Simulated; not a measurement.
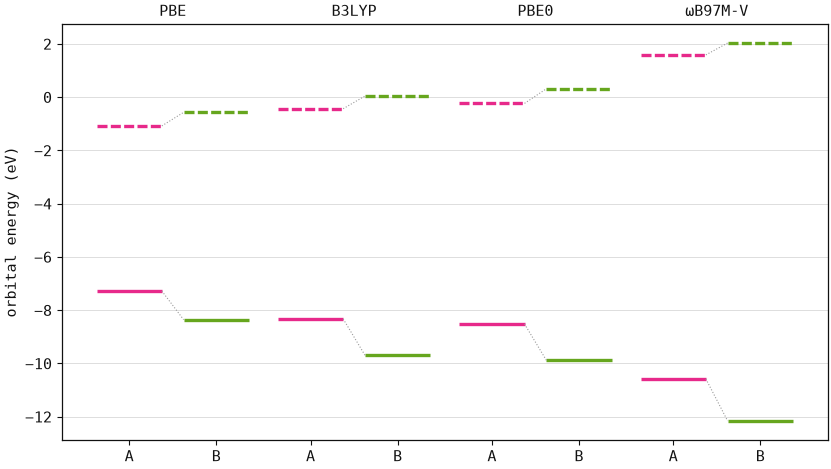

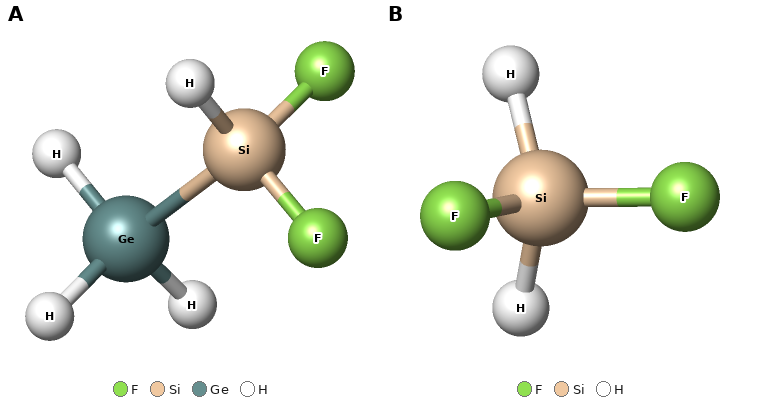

One change: A, GeSiH₄F₂ (SMILES F[SiH](F)[GeH3]), becomes B, SiH₂F₂ (SMILES F[SiH2]F). GeH₃ on Si is replaced by H. HOMO (solid) and LUMO (dashed) computed in def2-TZVPP at PBE0-D4/def2-TZVP geometries, both minima by their frequencies, gas phase. Empty levels above zero depend strongly on the basis.

**What does the change do to HOMO and LUMO?**

PBE: the HOMO falls by 1.08 eV, the LUMO rises by 0.51 eV, and the separation goes from 6.20 to 7.78 eV. B3LYP: the HOMO falls by 1.36 eV, the LUMO rises by 0.48 eV, and the separation goes from 7.89 to 9.73 eV. PBE0: the HOMO falls by 1.36 eV, the LUMO rises by 0.55 eV, and the separation goes from 8.28 to 10.19 eV. ωB97M-V: the HOMO falls by 1.58 eV, the LUMO rises by 0.45 eV, and the separation goes from 12.17 to 14.19 eV.

**Do the functionals agree on the effect?**

They agree on the direction for both levels; the HOMO shift lies between −1.58 and −1.08 eV and the LUMO shift between 0.45 and 0.55 eV, while the separations themselves differ by up to 6.4 eV between functionals.
